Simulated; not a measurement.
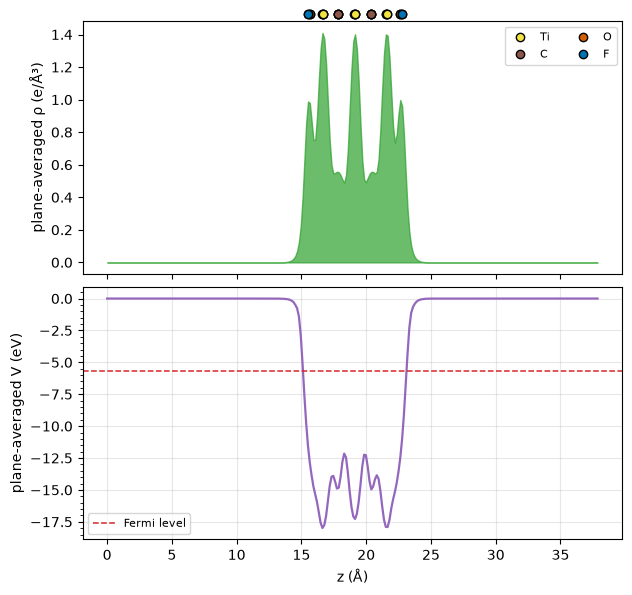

The picture shows: Ti3C2OF. Plane average of the electrostatic potential (local pseudopotential plus Hartree) felt by an electron and of the valence electron density across the slab. Circles mark the heights of the atoms.

Computed without spin polarisation.

Level of theory: DFT PBE, scalar-relativistic, plane waves, PAW.

The calculation's input:

```
crystal:
  lattice:
    - [6.1, 0.0, 0.0]
    - [-3.05, 5.2827549631, 0.0]
    - [0.0, 0.0, 25.1]
  atoms:
    - { symbol: Ti, position: [0.0, 0.0, 0.5] }
    - { symbol: C, position: [0.1666666667, 0.3333333333, 0.5490039841] }
    - { symbol: C, position: [0.3333333333, 0.1666666667, 0.4509960159] }
    - { symbol: Ti, position: [0.3333333333, 0.1666666667, 0.5928286853] }
    - { symbol: Ti, position: [0.1666666667, 0.3333333333, 0.4071713147] }
    - { symbol: O, position: [0.0, 0.0, 0.63187251] }
    - { symbol: O, position: [0.0, 0.0, 0.36812749] }
    - { symbol: Ti, position: [0.0, 0.5, 0.5] }
    - { symbol: C, position: [0.1666666667, 0.8333333333, 0.5490039841] }
    - { symbol: C, position: [0.3333333333, 0.6666666667, 0.4509960159] }
    - { symbol: Ti, position: [0.3333333333, 0.6666666667, 0.5928286853] }
    - { symbol: Ti, position: [0.1666666667, 0.8333333333, 0.4071713147] }
    - { symbol: O, position: [0.0, 0.5, 0.63187251] }
    - { symbol: F, position: [0.0, 0.5, 0.3585657371] }
    - { symbol: Ti, position: [0.5, 0.0, 0.5] }
    - { symbol: C, position: [0.6666666667, 0.3333333333, 0.5490039841] }
    - { symbol: C, position: [0.8333333333, 0.1666666667, 0.4509960159] }
    - { symbol: Ti, position: [0.8333333333, 0.1666666667, 0.5928286853] }
    - { symbol: Ti, position: [0.6666666667, 0.3333333333, 0.4071713147] }
    - { symbol: F, position: [0.5, 0.0, 0.6414342629] }
    - { symbol: O, position: [0.5, 0.0, 0.36812749] }
    - { symbol: Ti, position: [0.5, 0.5, 0.5] }
    - { symbol: C, position: [0.6666666667, 0.8333333333, 0.5490039841] }
    - { symbol: C, position: [0.8333333333, 0.6666666667, 0.4509960159] }
    - { symbol: Ti, position: [0.8333333333, 0.6666666667, 0.5928286853] }
    - { symbol: Ti, position: [0.6666666667, 0.8333333333, 0.4071713147] }
    - { symbol: F, position: [0.5, 0.5, 0.6414342629] }
    - { symbol: F, position: [0.5, 0.5, 0.3585657371] }
  periodic: [true, true, false]
scf:
  occupations: { method: gaussian, width: 0.05 }
  n_extra_bands: 6
output:
  forces: true
  stress: true
  write_density: true
  write_potential: true
  elf: true
  volumetric_format: npy
kpoints:
  mp_grid: { grid: [5, 5, 1] }
hamiltonian:
  xc: pbe
relax:
  f_tol: 0.02
  max_steps: 100
  cell: { stress_2d_tol: 0.1 }
```

Run with:

```sh
dft run input.yaml --threads 8 --pin off --max-ram 24576MiB --backend cpu --events-out ev --progress --plain --runs-dir out
```

The fields are those of the relaxed geometry.

How far below the vacuum level is the Fermi level?

Answer. The potential is flat in the vacuum, 5.66 eV above the Fermi level; this is the work function, the same on both faces.

How thick is the slab, and how wide the vacuum?

Answer. The outermost nuclei are 7.3 Å apart, in 7 atomic planes; the rest of the cell's height, 30.7 Å, is vacuum.

The PBE cell relaxation behind this (28 atoms in its input) took 5.1 min on 8 threads of AMD EPYC 7R43 (Zen 3), with a peak memory of 5.7 GiB. The host was shared with other jobs. The program was a development build.
